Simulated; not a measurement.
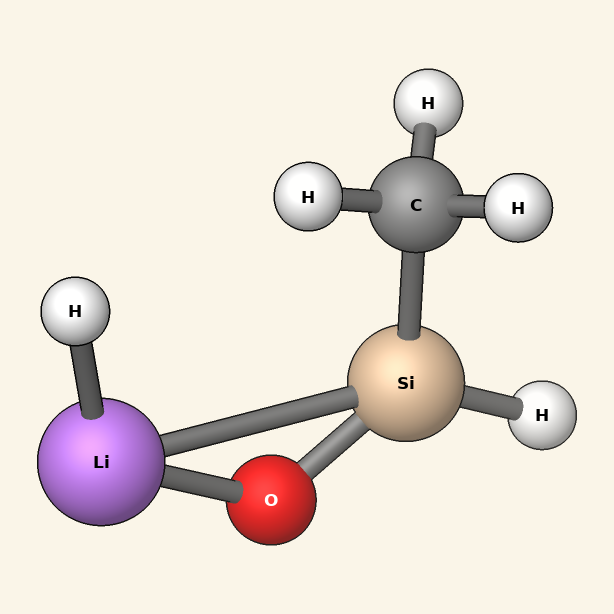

The picture comes from a calculation with the program.

Rendered structure (ball-and-stick style). Every bond is drawn as one stick, whatever its order.

Identify the structure.

It has 9 atoms: 1 carbon, 5 hydrogen, 1 lithium, 1 oxygen and 1 silicon (CH5LiOSi). The point group is Cs. Coordination, clear cases only: 1 C tetrahedral.

Cost: the PBE0-D4/def2-TZVP run behind this (9 atoms in its input) needed 89 s on 2 threads of Arm Neoverse V2. The host was shared, and the program was a development build.
